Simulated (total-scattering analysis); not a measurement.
# Liquid P: g(r) and the number of neighbours

Liquid P at 900 K, in a periodic box of 64 atoms; ab initio molecular dynamics, DFT, PBE, plane waves, PAW, Nose-Hoover chain, no spin, fixed volume, run in the unnamed code. The density is 1.70 g/cm³. All curves are averages over 0.8 ps. Such a short run of a small cell gives bond lengths well, but not slow rearrangements or the number of rare bonds. How it was made: a classical melt of Si with the elements renamed and the cell rescaled, run at 1170 K first.

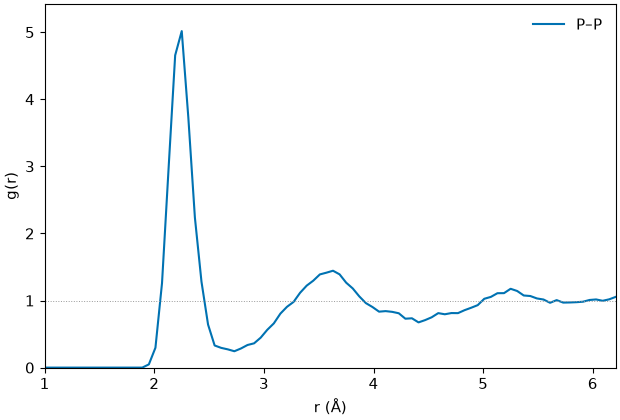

The P–P curve has its first peak at 2.23 Å and its first minimum at 2.72 Å. Counting up to there gives 2.93 P atoms around each P. g(r) doesn't fall to zero there (it stays at 0.27), so the count depends somewhat on where the shell is taken to end.

Values given without a source come from calculations.

Measured cost: 55 min on 4 threads of Intel Xeon Platinum 8259CL at 2.50GHz (Skylake/Cascade Lake), shared host (unnamed code, dynamics of 559 steps, PBE, P, 64 atoms, k-mesh 1×1×1, cutoff 420 eV).
